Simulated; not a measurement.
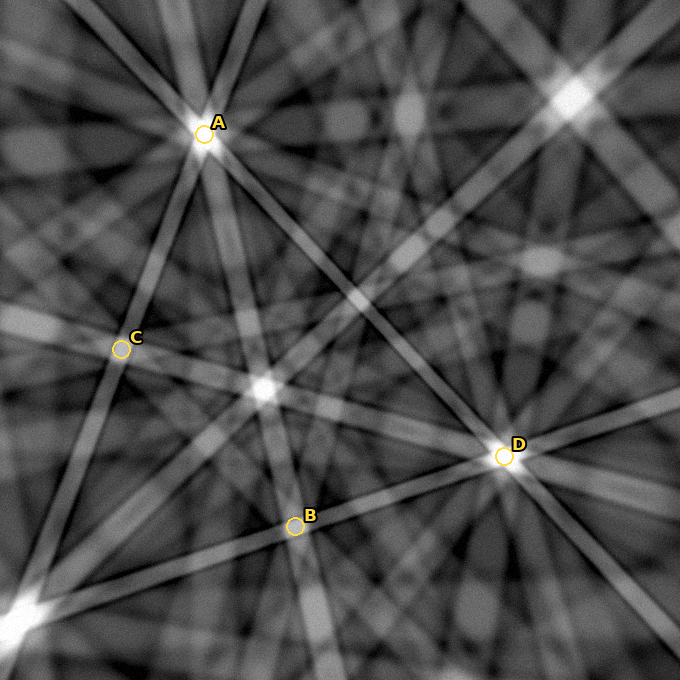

Simulated Kikuchi (electron backscatter) pattern at 10 kV: kinematic bands of width 2θ(Bragg) in gnomonic projection, seen from the camera side; the frame spans ±42° from its centre. Crystal: PrAs, space group F-43m (No. 216), a = 6.556 Å. Structure: the input geometry of an electronic-structure calculation (not necessarily at equilibrium); the starting structure was generated, so it need not be a known form of this composition.

```
Pr As
1.0
     6.55593    0.00000    0.00000
     0.00000    6.55593    0.00000
     0.00000    0.00000    6.55593
Pr As
4 4
Cartesian
  0.0000 0.0000 0.0000
  0.0000 3.2780 3.2780
  3.2780 0.0000 3.2780
  3.2780 3.2780 0.0000
  1.6390 1.6390 4.9169
  1.6390 4.9169 1.6390
  4.9169 1.6390 1.6390
  4.9169 4.9169 4.9169
```

Pole A is [011] and pole B is [211].

Index the poles C and D.

C is [112], 30.0° from A and 33.6° from B. D is [110], 60.0° from A and 30.0° from B.

Which band joins A and B, and how wide is it?

It comes from the planes common to both zones. The strongest order is 0 2 -2 with d = 2.318 Å, so the band is 2θ = 3.0° wide (λ = 0.1220 Å). Other orders of the same planes (0 4 -4) lie on the same centre line with other widths.

The PBEsol single point behind this (2 atoms in its input) took 48 s (wall time) on 4 threads (processor not recorded). The program was a development build.
